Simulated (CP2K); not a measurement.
# Core excitations of 1,1-difluoroethylene at the C K edge

The C K edge of one free molecule of 1,1-difluoroethylene (C₂H₂F₂), computed by linear-response time-dependent DFT in CP2K (PBE with 45 % exact exchange, aug-cc-pVTZ basis) at a relaxed geometry; the core level is corrected by the GW2X method. Each line is drawn as a Gaussian of 0.6 eV full width. Dashed lines mark the ionisation thresholds.

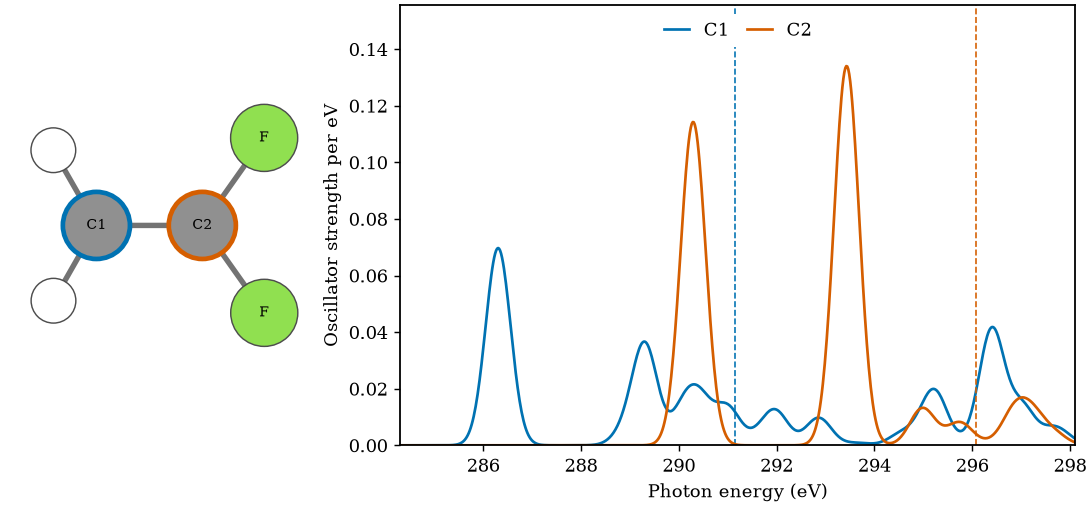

The first maxima lie at 286.3 eV for C1 (bonded to C and two H) and 290.3 eV for C2 (bonded to C and two F). The level of C2 is the deepest: its ionisation energy, 296.1 eV, exceeds that of C1 by 4.9 eV. C 1s lines computed in this way lie anywhere from about right to 2.5 eV too high, depending on the molecule; vibrations are left out. Lines above the threshold stand for a continuum and depend on the basis set.

Cost of the run (CP2K, core-level spectrum, PBEh(45%), all-electron, C2H2F2, 6 atoms, basis aug-cc-pVTZ): 35 s of wall time on 2 threads of Arm Neoverse V2, shared host.
